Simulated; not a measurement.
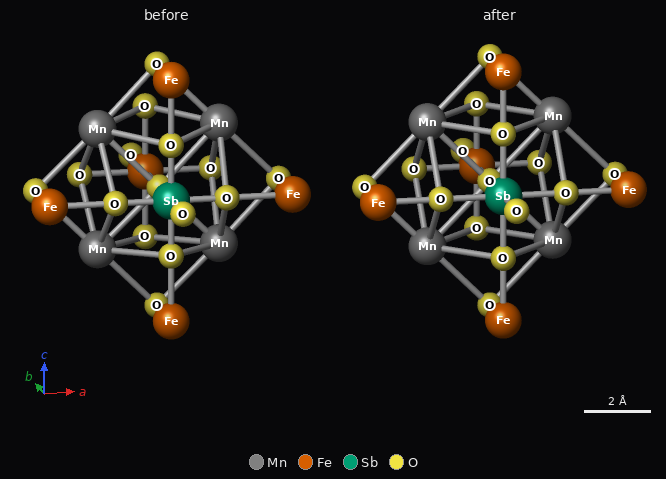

The structure of solid Mn2FeSbO6 (built on the K2NaCrF6 type) (coarse preliminary run) before (left) and after (right) a relaxation, at one scale.

A ball-and-stick model of the atoms within 4.2 Å of the atom that moves most (axes of the conventional cell (4 times the calculation's cell)), seen slightly off an axis. Lengths and directions refer to the drawn axes.

Case: K2NaCrF6 type (Fm-3m, No. 225).

Level of theory: DFT PBE, scalar-relativistic, plane waves, PAW.

Input file:
```yaml
crystal:
  lattice:
    - [0.0, 3.8014027723, 3.8014027723]
    - [3.8014027723, 0.0, 3.8014027723]
    - [3.8014027723, 3.8014027723, 0.0]
  atoms:
    - { symbol: Mn, position: [0.25, 0.25, 0.25], spin: 5.01 }
    - { symbol: Mn, position: [0.75, 0.75, 0.75], spin: 5.01 }
    - { symbol: Fe, position: [0.5, 0.5, 0.5], spin: 4.24 }
    - { symbol: Sb, position: [0.0, 0.0, 0.0] }
    - { symbol: O, position: [0.7707, 0.2293, 0.2293], spin: 0.2 }
    - { symbol: O, position: [0.2293, 0.7707, 0.2293], spin: 0.2 }
    - { symbol: O, position: [0.2293, 0.7707, 0.7707], spin: 0.2 }
    - { symbol: O, position: [0.7707, 0.2293, 0.7707], spin: 0.2 }
    - { symbol: O, position: [0.2293, 0.2293, 0.7707], spin: 0.2 }
    - { symbol: O, position: [0.7707, 0.7707, 0.2293], spin: 0.2 }
basis:
  ecutwfc: 420
kpoints:
  mp_grid: { grid: [4, 4, 4] }
hamiltonian:
  xc: pbe
scf:
  occupations: { method: gaussian, width: 0.1 }
  lower_state_search: "off"
output:
  forces: true
  stress: true
  eigenvalues: true
  populations: true
magnetization:
  spin_polarized: true
relax:
  adjacent_minimum: "off"
  f_tol: 0.04
  max_steps: 70
  cell: { stress_tol: 0.4 }
```

Run as
```bash
dft run input.yaml --threads 1 --pin off --max-ram 2560MiB --backend cpu --events-out ev --progress --plain --runs-dir out
```

Summarise the run.

Answer. The largest moves relative to the cell, 0.16 Å, are those of O5, O6, O7, O8, O9 and O10. O6 goes along +b. Mn and Sb and Fe stay in place. Cell: a = b = c 7.603 → 7.835 Å (+3.1 %). Volume +9.4 %. Near-neighbour distances that change, for instance: Sb4–O10 1.743 → 1.960 Å, Fe3–O10 2.058 → 1.957 Å, Mn1–O10 2.693 → 2.770 Å. The space group stays Fm-3m (No. 225). After 4 accepted moves (6 points after the start) the energy has fallen by 548 meV per atom. The largest force component goes from 11 to 0.019 eV/Å. The pressure goes from 41.81 to 0.12 GPa. At 2 points the geometry stayed and the basis and grid were re-selected for the new cell (energy shift of 6.4 meV per atom at most each time). Cost: 75 s on 1 thread of Arm Neoverse V2 (shared host), peak memory 0.52 GiB.
